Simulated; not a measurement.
CH4O3Si (SMILES O=C(O)O[SiH3])

```xyz
9

O     0.9452   -1.1311    0.6437
C     1.0590    0.0016    0.2506
O     2.1899    0.7033    0.2649
O     0.0770    0.7265   -0.2576
Si   -1.4481   -0.0015   -0.3577
H     2.8644    0.1262    0.6435
H    -1.3885   -1.1843   -1.2429
H    -2.2784    1.0659   -0.9560
H    -1.9321   -0.3531    0.9944
```

Geometry: PBE0-D4/def2-TZVP.

Method: RKS PBE0-D4/def2-TZVPP.

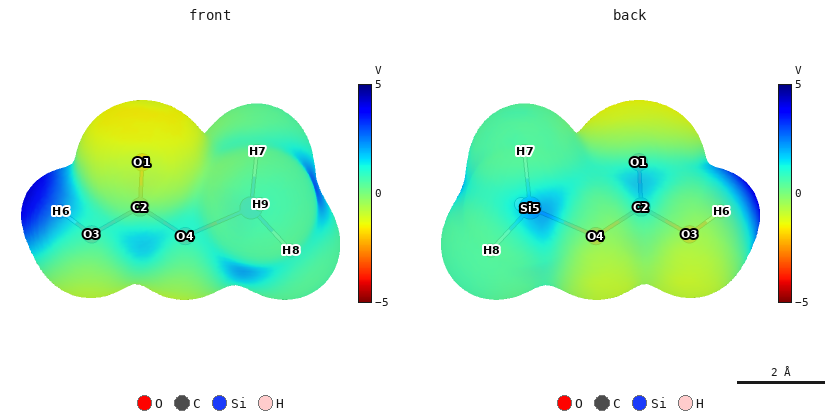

Figure 1. The molecular electrostatic potential painted on the density surface at 0.004 e/bohr³, seen from the front and from behind; red is negative and blue positive.

Which sites attract a positive test charge, and which a negative one?

A positive charge is drawn to the negative regions and a negative charge to the positive ones. The most negative region (about −1.5 V) lies over O1, the most positive (about +4.0 V) over H6. O1 is a likely acceptor of a hydrogen bond.

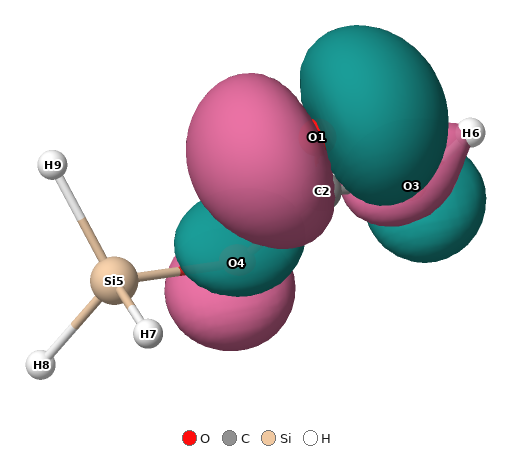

Figure 2. The HOMO at ±0.1 Å⁻³ᐟ² (teal and pink are the two phases), seen at an oblique angle.

What is the character of this orbital?

By Hirshfeld shares it lies mainly on O1 (about 65 %), O4 (about 10 %), O3 (about 10 %) and C2 (about 10 %); largely a lone pair of O1. Its energy is −8.74 eV.

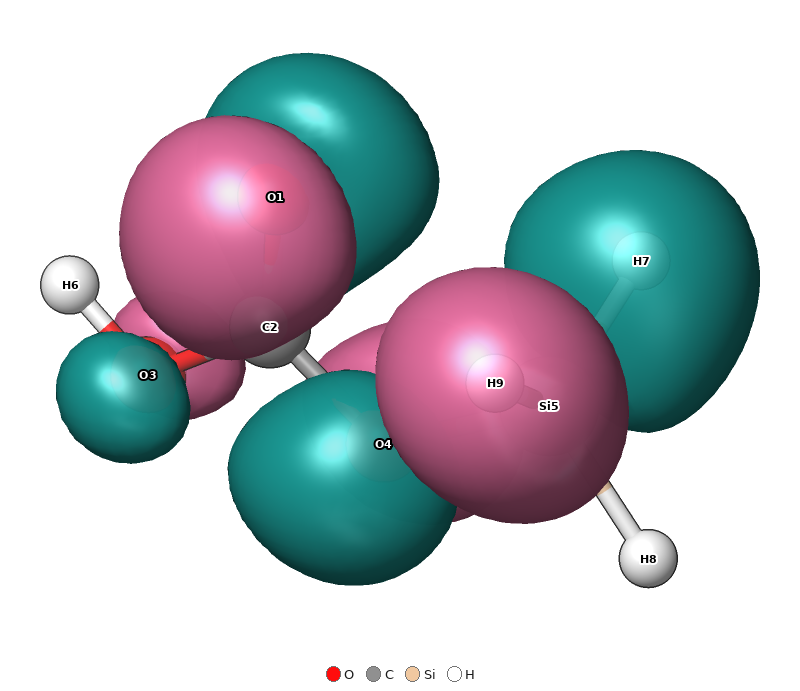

Figure 3. The HOMO−1 at ±0.08 Å⁻³ᐟ² (teal and pink are the two phases), seen at a tilt.

Where does this orbital lie, and at what energy?

By Hirshfeld shares it lies mainly on O1 (about 35 %), O4 (about 25 %), Si5 (about 10 %), H7 (about 10 %), H9 (about 10 %) and C2 (about 10 %). Its energy is −9.42 eV.

Timing: the PBE0-D4/def2-TZVPP single point behind this (9 atoms in its input) took 4 s on 2 threads of Arm Neoverse V1. Launch command: `dft run in.yaml --threads 2 --pin off --events-out ev --progress --plain --max-ram 4352MiB`. The host was shared, so the time is rough. The program was a development build.
